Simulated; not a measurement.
# 1T-SbTeI monolayer in a perpendicular field

Wanted: the out-of-plane response of the 1T-SbTeI monolayer. A positive field points along +c.

Program: an electronic-structure code. Level of theory: plane-wave DFT, PBE-D3(BJ), built-in PAW (set soft_1); PAW set soft_1, in the first sound run; inputs show where later runs differ. Results are calculated unless marked as measured.

**1. Set-up**

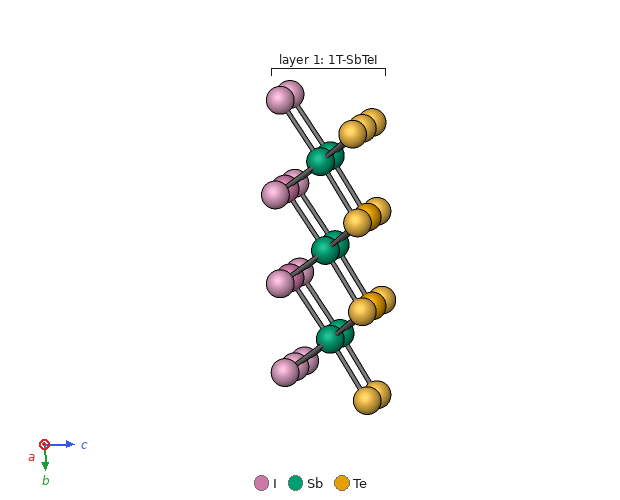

The starting structure, seen from the side, with the c axis across the page (iodine pink, antimony teal, tellurium orange). 1×2×1 cells are drawn. Some periodic images of atoms are drawn too.

The cell holds 3 atoms: 1 I, 1 Sb and 1 Te. Cell: a = 4.277 Å, b = 4.277 Å, c = 37.227 Å, α = 90.0°, β = 90.0°, γ = 120.0°. Vacuum lies along c.

**2. Relaxing the slab**

The starting cell is a guess, so the in-plane lattice and the atoms are relaxed first, with the slab cut off from its images along the normal.

input.yaml reads:

```yaml
crystal:
  lattice:
    - [4.27725, 0.0, 0.0]
    - [-2.138625, 3.7042071583, 0.0]
    - [0.0, 0.0, 37.2274305558]
  atoms:
    - { symbol: I, position: [0.6666666667, 0.3333333333, 0.4579956163] }
    - { symbol: Sb, position: [0.0, 0.0, 0.5018373409] }
    - { symbol: Te, position: [0.3333333333, 0.6666666667, 0.5420043837] }
  periodic: [true, true, false]
kpoints:
  mp_grid: { grid: [12, 12, 1] }
hamiltonian:
  xc: pbe
  dispersion: d3bj
  pseudopotentials: { kind: paw, paw: { folder: soft_1 } }
scf:
  occupations: { method: fermi_dirac, width: 0.05 }
  convergence: { dr2_threshold: 1.0e-09 }
relax:
  f_tol: 0.004
  max_steps: 90
  cell: {}
output:
  write_potential: true
  write_density: true
  volumetric_format: npy
```

On the command line:

```
dft run input.yaml --threads 4 --pin off --max-ram 6144MiB --backend cpu --events-out ev --progress --plain --runs-dir out
```

Numbers of over 12 decimals in the logs are rounded to 6 here.

The program printed:

```text
Warning: relax.cell: scf.convergence.dr2_threshold = 1e-9 eV is looser than the 1.74085177931e-10 eV advised for a relaxation that steers and ends on the stress (1e-10 eV for each atom of the cell: 3, times the square of relax.cell.stress_2d_tol = 0.05 N/m over 13.1 Å (the atoms' height at the walk's start and 5 Å past either face), 3.809e-2 GPa, over a crystal's default 0.05). What an SCF threshold leaves in a stress goes as its square root, and in the free energy as the threshold itself, and one threshold admits the most on a small cell: [figures from the program's tests cut] Set scf.convergence.dr2_threshold to 1.74085177931e-10 eV or tighter. [rest of the remark cut]
Engine: dft, x86_64-unknown-linux-gnu
Pseudopotentials: kind: paw
Pseudopotential: I, paw, valence charge 17, recommended cutoff 420 eV (normal), soft_1/I.paw
Pseudopotential: Sb, paw, valence charge 15, recommended cutoff 420 eV (normal), soft_1/Sb.paw
Pseudopotential: Te, paw, valence charge 16, recommended cutoff 420 eV (normal), soft_1/Te.paw
Functional definition: PBE
  parameter kappa = 0.804
  parameter beta = 0.066725
  exchange = pbe_x(kappa = kappa, mu = beta*pi^2/3)
  correlation = pbe_c(beta = beta)
Crystal: 3 atoms, lattice volume = 589.825 Å³
Basis set: ecut = 420 eV, 11495 PW (Γ), exchange–correlation on 60×60×500 points (8 copies of the dense FFT grid, shifted against one another)
Bands: 29, of which v1, the nominal top of the filled ones, is band 24 counted from 1 (23 counted from 0)
Symmetry: 6 space group operations
Space group: P3m1 (ITA 156), of the structure as read, at distance tolerance 8.4e-5 Å
k-points: 19 of 144 (time reversal used)
Non-local potential: I, projectors of the file, l = 0: 2, l = 1: 2, l = 2: 2, l = 3: 1
Non-local potential: Sb, projectors of the file, l = 0: 2, l = 1: 2, l = 2: 2, l = 3: 1
Non-local potential: Te, projectors of the file, l = 0: 2, l = 1: 2, l = 2: 2, l = 3: 1
PAW form: soft (Blöchl's): semilocal exchange-correlation on the pseudo side does not see the compensation charge
PAW one-centre angular grid: I, 590 points (default); XC on 64 Gauss nodes
PAW one-centre angular grid: Sb, 590 points (default); XC on 64 Gauss nodes
PAW one-centre angular grid: Te, 590 points (default); XC on 64 Gauss nodes
Initial density: superposition of atomic densities (neutral atoms: chi_scale 0, normalization atom)
Initial wavefunctions: pseudopotential atomic-orbital guess
Functional: x = pbe(κ = 0.804, μ = 0.219515), c = pbe(β = 0.066725)
iter 1 solved again at ethr=1.13e-3 eV; its pass at ethr=3.10e-3 eV (dr2=5.40e-1 eV) is discarded
SCF iter   1: F=—  HF=-20978.790900 eV  |F-HF|=—  |Δ(HF+E_count)|=         —  Δρ=6.78e-3  dr2=5.34e-1  ethr=1.13e-3  ⟨swp⟩=1.9  Hψ=5108  notcnv=0
preconditioner: auto → Resta (q_TF=auto, 1.796 Å⁻¹)  ε∞=1.5  [insulator: Δε(μ)=0.853 eV  Ē_g=9.213 eV  σ=0.050 eV  W_gap=1.00  n_scr=62 (ndim 8)  ℏωp=6.5 eV  f_vac=0.803  D(μ)=0.00/eV (n_scr^D=0)  ε∞_Penn≈1.5  vacuum switching on, ρ_ref=6.2e-3 e/Å³]
SCF iter   2: F=—  HF=-20978.814504 eV  |F-HF|=—  |Δ(HF+E_count)|=   2.36e-2  Δρ=4.55e-3  dr2=1.25e0  ethr=1.11e-3  ⟨swp⟩=5.1  Hψ=1501  notcnv=0  defer=9
SCF iter   3: F=—  HF=-20978.764159 eV  |F-HF|=—  |Δ(HF+E_count)|=   5.03e-2  Δρ=3.60e-3  dr2=6.95e-1  ethr=1.11e-3  ⟨swp⟩=4.9  Hψ=1265  notcnv=0  defer=15
SCF iter   4: F=—  HF=-20978.713863 eV  |F-HF|=—  |Δ(HF+E_count)|=   5.03e-2  Δρ=1.98e-3  dr2=1.02e-1  ethr=1.11e-3  ⟨swp⟩=3.3  Hψ=856  notcnv=0  defer=15
SCF iter   5: F=—  HF=-20978.705895 eV  |F-HF|=—  |Δ(HF+E_count)|=   7.97e-3  Δρ=6.04e-4  dr2=5.28e-3  ethr=2.12e-4  ⟨swp⟩=3.5  Hψ=865  notcnv=0  defer=15
SCF iter   6: F=—  HF=-20978.705844 eV  |F-HF|=—  |Δ(HF+E_count)|=   5.06e-5  Δρ=1.35e-4  dr2=1.53e-4  ethr=1.10e-5  ⟨swp⟩=2.0  Hψ=660  notcnv=0  defer=15
SCF iter   7: F=—  HF=-20978.705871 eV  |F-HF|=—  |Δ(HF+E_count)|=   2.70e-5  Δρ=2.05e-5  dr2=3.48e-6  ethr=3.18e-7  ⟨swp⟩=3.5  Hψ=902  notcnv=0  defer=15
SCF iter   8: F=—  HF=-20978.705722 eV  |F-HF|=—  |Δ(HF+E_count)|=   1.49e-4  Δρ=4.97e-6  dr2=1.04e-7  ethr=7.24e-9  ⟨swp⟩=3.4  Hψ=1145  notcnv=0  defer=15
SCF iter   9: F=—  HF=-20978.705722 eV  |F-HF|=—  |Δ(HF+E_count)|=   1.28e-7  Δρ=1.26e-6  dr2=9.67e-9  ethr=2.17e-10  ⟨swp⟩=3.1  Hψ=1150  notcnv=0  defer=15
SCF iter  10: F=-20978.705722 eV  HF=-20978.705722 eV  |F-HF|=3.42e-10  |Δ(HF+E_count)|=   3.40e-9  Δρ=3.41e-7  dr2=4.91e-10  ethr=2.08e-12  ⟨swp⟩=10.1  Hψ=4532  notcnv=0
SCF 1 converged in 10 iterations: F = -20978.705722 eV  dr2 = 4.91e-10
  greatest PAW one-centre occupation: 0.999 electrons in one spin orbital (limit 2), on the I atom at site 0 (counted from 0), in its partial waves of l = 2
relax step   1: F+E_penalty+E_count = -20978.70572173 eV  Δ(F+E_penalty+E_count) = +0.000e0 eV  max|allowed force component| = 2.017e0 eV/Å  Δτ_max = 0.0000 Å  P = +3.927 N/m  Ω = 589.825 Å³  fix = [c, alpha, beta]  reactions: c +0.000 N/m  (10 SCF iters, accepted)
Crystal: 3 atoms, lattice volume = 595.016 Å³
Basis set: ecut = 420 eV, 11567 PW (Γ), exchange–correlation on 60×60×500 points (8 copies of the dense FFT grid, shifted against one another)
Initial density: handed on by an earlier stage of this run
Initial wavefunctions: those handed on with the density
iter 1 solved again at ethr=3.17e-4 eV; its pass at ethr=3.10e-3 eV (dr2=1.52e-1 eV) is discarded
SCF iter   1: F=—  HF=-20979.167397 eV  |F-HF|=—  |Δ(HF+E_count)|=         —  Δρ=2.26e-3  dr2=1.56e-1  ethr=3.17e-4  ⟨swp⟩=2.5  Hψ=4219  notcnv=0
preconditioner: auto → Resta (q_TF=auto, 1.793 Å⁻¹)  ε∞=1.5  [insulator: Δε(μ)=1.052 eV  Ē_g=8.772 eV  σ=0.050 eV  W_gap=1.00  n_scr=62 (ndim 8)  ℏωp=6.5 eV  f_vac=0.795  D(μ)=0.00/eV (n_scr^D=0)  ε∞_Penn≈1.5  vacuum switching on, ρ_ref=5.6e-3 e/Å³]
SCF iter   2: F=—  HF=-20979.255984 eV  |F-HF|=—  |Δ(HF+E_count)|=   8.86e-2  Δρ=3.71e-3  dr2=1.36e0  ethr=3.17e-4  ⟨swp⟩=5.7  Hψ=1682  notcnv=0  defer=12  recentre
SCF iter   3: F=—  HF=-20979.155517 eV  |F-HF|=—  |Δ(HF+E_count)|=   1.00e-1  Δρ=1.50e-3  dr2=3.62e-2  ethr=3.17e-4  ⟨swp⟩=5.3  Hψ=1219  notcnv=0  defer=12
SCF iter   4: F=—  HF=-20979.151921 eV  |F-HF|=—  |Δ(HF+E_count)|=   3.60e-3  Δρ=6.02e-4  dr2=1.21e-3  ethr=7.55e-5  ⟨swp⟩=2.5  Hψ=863  notcnv=0  defer=13
SCF iter   5: F=—  HF=-20979.152059 eV  |F-HF|=—  |Δ(HF+E_count)|=   1.37e-4  Δρ=1.23e-4  dr2=6.78e-5  ethr=2.52e-6  ⟨swp⟩=3.2  Hψ=849  notcnv=0  defer=13
SCF iter   6: F=—  HF=-20979.152064 eV  |F-HF|=—  |Δ(HF+E_count)|=   5.48e-6  Δρ=3.02e-5  dr2=7.67e-6  ethr=1.41e-7  ⟨swp⟩=3.5  Hψ=1189  notcnv=0  defer=13
[...]
SCF iter   5: F=—  HF=-20979.204219 eV  |F-HF|=—  |Δ(HF+E_count)|=   8.64e-5  Δρ=1.24e-4  dr2=1.20e-4  ethr=1.90e-6  ⟨swp⟩=3.1  Hψ=809  notcnv=0  defer=7
SCF iter   6: F=—  HF=-20979.204230 eV  |F-HF|=—  |Δ(HF+E_count)|=   1.12e-5  Δρ=3.77e-5  dr2=3.80e-5  ethr=2.50e-7  ⟨swp⟩=3.3  Hψ=1010  notcnv=0  defer=7
SCF iter   7: F=—  HF=-20979.204224 eV  |F-HF|=—  |Δ(HF+E_count)|=   5.88e-6  Δρ=8.72e-6  dr2=8.58e-7  ethr=7.92e-8  ⟨swp⟩=2.2  Hψ=731  notcnv=0  defer=7
SCF iter   8: F=—  HF=-20979.204068 eV  |F-HF|=—  |Δ(HF+E_count)|=   1.56e-4  Δρ=3.01e-6  dr2=6.35e-8  ethr=1.79e-9  ⟨swp⟩=2.8  Hψ=899  notcnv=0  defer=7
SCF iter   9: F=—  HF=-20979.204068 eV  |F-HF|=—  |Δ(HF+E_count)|=   6.80e-8  Δρ=7.20e-7  dr2=5.24e-9  ethr=1.32e-10  ⟨swp⟩=3.6  Hψ=1117  notcnv=0  defer=7
SCF iter  10: F=-20979.204068 eV  HF=-20979.204068 eV  |F-HF|=8.69e-10  |Δ(HF+E_count)|=   4.31e-9  Δρ=1.81e-7  dr2=2.13e-10  ethr=2.08e-12  ⟨swp⟩=11.7  Hψ=3906  notcnv=0
SCF 3 converged in 10 iterations: F = -20979.204068 eV  dr2 = 2.13e-10
relax step   3: F+E_penalty+E_count = -20979.20406818 eV  Δ(F+E_penalty+E_count) = -5.215e-2 eV  max|allowed force component| = 2.757e-1 eV/Å  Δτ_max = 0.1738 Å  P = -0.863 N/m  Ω = 591.452 Å³  energy of the carried Pulay correction = -3.453e-5 eV  fix = [c, alpha, beta]  reactions: c -0.000 N/m  (10 SCF iters, accepted)
[...]
relax step   4: F+E_penalty+E_count = -20979.21720038 eV  Δ(F+E_penalty+E_count) = -1.313e-2 eV  max|allowed force component| = 4.520e-2 eV/Å  Δτ_max = 0.0376 Å  P = -0.331 N/m  Ω = 587.786 Å³  energy of the carried Pulay correction = +4.338e-5 eV  fix = [c, alpha, beta]  reactions: c -0.000 N/m  (8 SCF iters, accepted)
[...]
relax step   5: F+E_penalty+E_count = -20979.21887048 eV  Δ(F+E_penalty+E_count) = -1.670e-3 eV  max|allowed force component| = 1.767e-2 eV/Å  Δτ_max = 0.0002 Å  P = -0.107 N/m  Ω = 583.528 Å³  energy of the carried Pulay correction = +1.345e-4 eV  fix = [c, alpha, beta]  reactions: c -0.000 N/m  (8 SCF iters, accepted)
[...]
relax step   6: F+E_penalty+E_count = -20979.21937695 eV  Δ(F+E_penalty+E_count) = -5.065e-4 eV  max|allowed force component| = 9.679e-3 eV/Å  Δτ_max = 0.0070 Å  P = +0.002 N/m  Ω = 580.203 Å³  energy of the carried Pulay correction = +2.061e-4 eV  fix = [c, alpha, beta]  reactions: c +0.000 N/m  (9 SCF iters, accepted)
[...]
relax step   7: F+E_penalty+E_count = -20979.21940640 eV  Δ(F+E_penalty+E_count) = -2.945e-5 eV  max|allowed force component| = 2.405e-3 eV/Å  Δτ_max = 0.0024 Å  P = -0.003 N/m  Ω = 579.796 Å³  energy of the carried Pulay correction = +2.149e-4 eV  fix = [c, alpha, beta]  reactions: c -0.000 N/m  (7 SCF iters, accepted)
Initial wavefunctions: pseudopotential atomic-orbital guess (no wavefunctions were taken with the density)
iter 1 solved again at ethr=2.43e-6 eV; its pass at ethr=3.10e-3 eV (dr2=1.17e-3 eV) is discarded
SCF iter   1: F=—  HF=-20979.219358 eV  |F-HF|=—  |Δ(HF+E_count)|=         —  Δρ=8.43e-6  dr2=1.99e-7  ethr=2.43e-6  ⟨swp⟩=5.1  Hψ=5955  notcnv=0
eigensolver tolerance schedule: the retry pair's looser diagonalisation over-reported the residual by 5850.82 of it (diagonalisation noise at an unbounded share of the residual, at the tolerance the schedule requests for it); recorded, not acted on — ethr = c·dr2/N_el stays at c = 1.0e-1
preconditioner: auto → Resta (q_TF=auto, 1.801 Å⁻¹)  ε∞=1.6  [insulator: Δε(μ)=1.266 eV  Ē_g=8.590 eV  σ=0.050 eV  W_gap=1.00  n_scr=62 (ndim 8)  ℏωp=6.5 eV  f_vac=0.789  D(μ)=0.00/eV (n_scr^D=0)  ε∞_Penn≈1.6  vacuum switching on, ρ_ref=5.4e-3 e/Å³]
SCF iter   2: F=—  HF=-20979.219212 eV  |F-HF|=—  |Δ(HF+E_count)|=   1.46e-4  Δρ=3.49e-6  dr2=1.52e-7  ethr=4.15e-10  ⟨swp⟩=4.9  Hψ=1744  notcnv=0
SCF iter   3: F=—  HF=-20979.219212 eV  |F-HF|=—  |Δ(HF+E_count)|=   1.21e-8  Δρ=2.58e-6  dr2=3.47e-7  ethr=3.17e-10  ⟨swp⟩=2.9  Hψ=874  notcnv=0
SCF iter   4: F=—  HF=-20979.219212 eV  |F-HF|=—  |Δ(HF+E_count)|=   2.12e-8  Δρ=1.48e-6  dr2=4.54e-9  ethr=3.17e-10  ⟨swp⟩=1.5  Hψ=580  notcnv=0
SCF iter   5: F=—  HF=-20979.219212 eV  |F-HF|=—  |Δ(HF+E_count)|=   4.69e-9  Δρ=7.77e-7  dr2=1.62e-9  ethr=9.46e-12  ⟨swp⟩=3.7  Hψ=1191  notcnv=0
SCF iter   6: F=-20979.219212 eV  HF=-20979.219212 eV  |F-HF|=5.82e-11  |Δ(HF+E_count)|=   1.45e-9  Δρ=3.48e-7  dr2=3.04e-10  ethr=2.08e-12  ⟨swp⟩=17.0  Hψ=4282  notcnv=0
SCF 8 converged in 6 iterations: F = -20979.219212 eV  dr2 = 3.04e-10
relax step   8: F+E_penalty+E_count = -20979.21921197 eV  Δ(F+E_penalty+E_count) = +1.944e-4 eV  max|allowed force component| = 2.384e-3 eV/Å  Δτ_max = 0.0000 Å  P = -0.004 N/m  Ω = 579.796 Å³  fix = [c, alpha, beta]  reactions: c -0.000 N/m  stress off target by 4.16e-3 N/m on what of the cell is left free  SCF on the basis re-selected at this cell (its energy is not comparable with the rows above)  (6 SCF iters)
basis re-selected at this cell: Δ(F+E_penalty+E_count) = +1.944e-4 eV, ΔP = -0.001 N/m vs the last step (what re-selecting the basis moved, of the pressure what is left beyond the Pulay correction that the steps carried, after the strain that the cell walked since its last selection, with what the two solves' SCF thresholds leave and, on support functions, any second-order correction that the steps lacked; it is no m [...]
SCF converged after 6 iterations
Free energy (F): -20979.219212 eV
Harris-Foulkes:  -20979.219212 eV  (|F-HF|=5.82e-11)
Internal energy: -20979.219212 eV  (E = F + TS)
E sigma→0 (E₀):  -20979.219212 eV
Entropy (-TS):   -0.000000 eV (-0.000 meV/atom)
Fermi energy:    -4.624941 eV
--- Per-component energies (eV) ---
  E_band       = -1442.278097
  E_kinetic    = 491.569886
  E_local      = -104823.842718  (includes V_loc(G=0)·N_el)
  E_nonlocal   = 567.931908
  E_hartree    = 51849.356687
  E_xc         = -329.450779
  E_vxc        = -303.614815  (∫ρ·V_xc dr)
  E_paw        = -13993.580714  (= ΣΔE_a)
  E_vpaw       = -1073.034622  (= ΣTr[D̂ρ^β])
  E_aug_tail   = -0.002259  (compensation charges beyond the density's cutoff)
  E_ewald      = 45259.651748
  E_disp       = -0.852971  (pairwise vdW)
  E_smearing   = -0.000000  (= −TS)
  E_closure    = 0.000000  (closes the sum)
  Σ components = -20979.219212   (vs F -20979.219212, Δ=0.00e0)
--- Forces (eV/Å), atoms counted from 1 ---
  atom   1  I      0.00000000     0.00000000    -0.00063661
  atom   2  Sb    -0.00000000     0.00000000     0.00238451
  atom   3  Te     0.00000000    -0.00000000    -0.00174548
  max |Σ_I F_I| component: 2.42e-6 eV/Å
--- 2D stress c σ (N/m, compression-positive) ---
       -0.004158      -0.000000      -0.000000
       -0.000000      -0.004158      -0.000000
       -0.000000      -0.000000      -0.000000
  P = ½ c Tr σ = -0.0042 N/m
--- Band table (eV; the first three rows and the last of 19) ---
  k-point 0: bands = [... 20 lower, -6.6999, -6.0958, -6.0958, -5.8289, -4.0470, -3.4883, -3.4883, -0.7560, ... 1 higher]
  k-point 1: bands = [... 20 lower, -6.8610, -6.4497, -6.0803, -5.4753, -3.8078, -3.4094, -3.3747, -0.6603, ... 1 higher]
  k-point 2: bands = [... 20 lower, -7.1923, -6.9007, -6.1156, -5.3692, -3.7172, -3.1091, -2.8095, -0.4698, ... 1 higher]
  k-point 18: bands = [... 20 lower, -8.8902, -7.0403, -6.9014, -5.9886, -2.9198, -2.4094, -2.0619, 1.2339, ... 1 higher]
  the weakly bound empty levels are not read free of the cell's end (no_gap_told)
--- Relaxed structure (7 steps of the walk, 7 accepted, 1 SCFs on fresh bases) ---
  F+E_penalty+E_count = -20979.21921197 eV   max|allowed force component| = 2.384e-3 eV/Å   (the final SCF, on the basis selected at the relaxed cell)
  cell:  # Å, volume = 579.7960 Å³
    - [4.240731, 0, 0]
    - [-2.120366, 3.672581, 0]
    - [0, 0, 37.2274305558]
  atoms:
    - { symbol: I, position: [0.666667, 0.333333, 0.448763] }
    - { symbol: Sb, position: [1.791388008871045e-18, 0, 0.503691] }
    - { symbol: Te, position: [0.333333, 0.666667, 0.549383] }
```

Run time: 97 s. Hardware: 4 threads of Intel Xeon Platinum 8259CL at 2.50GHz (Skylake/Cascade Lake), shared host; peak memory 1.1 GiB; 5.9 min of CPU time.

The steps of the relaxation:

```tsv
step	energy less that of the first step (eV)	largest force component (eV/Å)	volume (Å³)
1	0.0000	2.0171	589.82
2	-0.4462	0.6888	595.02
3	-0.4983	0.2757	591.45
4	-0.5115	0.0452	587.79
5	-0.5131	0.0177	583.53
6	-0.5137	0.0097	580.20
7	-0.5137	0.0024	579.80
8*	-0.5135	0.0024	579.80
```

Relaxation steps marked * repeat the geometry before them on a plane-wave basis chosen anew for their cell, so energy and pressure can jump there.

The run keeps the 6 symmetry operations that it works with, so distortions that break them were not tested.

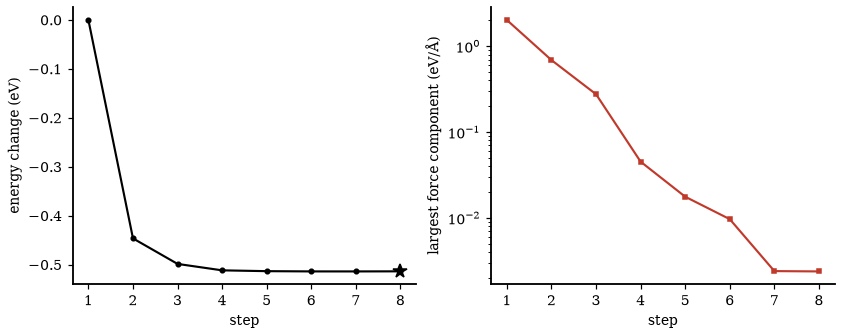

Energy and largest force along the relaxation. Stars mark steps on a basis chosen anew.

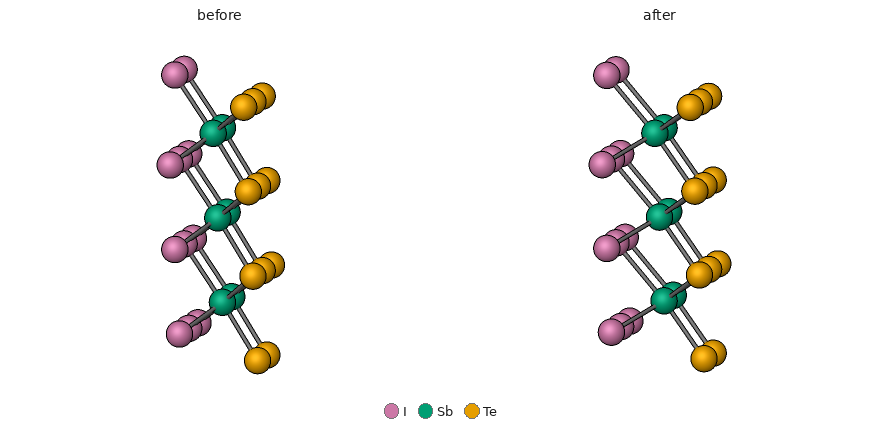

The structure before and after the relaxation, drawn at the same scale.

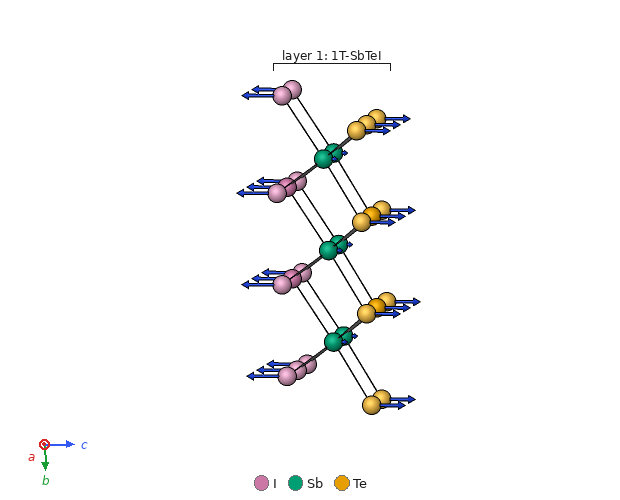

Displacements in the relaxation, exaggerated, measured against the changing cell; the longest in the cell stands for 0.34 Å. 1×2×1 cells are drawn. Some periodic images of atoms are drawn too.

```tsv
cell as run	before	after	change
a (Å)	4.277	4.241	-0.9 %
b (Å)	4.277	4.241	-0.9 %
```

The atoms that moved most (Å, along periodic axes as changes of fractional coordinates times the final cell, across vacuum about the mean position):

```tsv
atom	dx	dy	dz	length
I1	0.000	0.000	-0.344	0.344
Te3	0.000	0.000	0.275	0.275
Sb2	0.000	0.000	0.069	0.069
```

Final coordinates:

```
I Sb Te
1.0
     4.24073    0.00000    0.00000
    -2.12037    3.67258    0.00000
     0.00000    0.00000   37.22743
I Sb Te
1 1 1
Direct
  0.66667 0.33333 0.44876
  0.00000 0.00000 0.50369
  0.33333 0.66667 0.54938
```

The lattice constant a goes from 4.277 to 4.241 Å.

[end of part 1 of 3]

[Logs are printed without paths, hosts, clocks, repeated set-up lines and the standing remarks that a program may print on its own settings, such as how far it seeks lower states.]

[Hosts, paths, dates, database ids (printed as entryN), source tags and the programs' standing remarks are cut or masked in the printed files.]

[Maps of the electrostatic potential energy from the program leave out the sawtooth potential of an applied field or a dipole correction, so their vacuum need not be flat; planar profiles and work functions include it.]
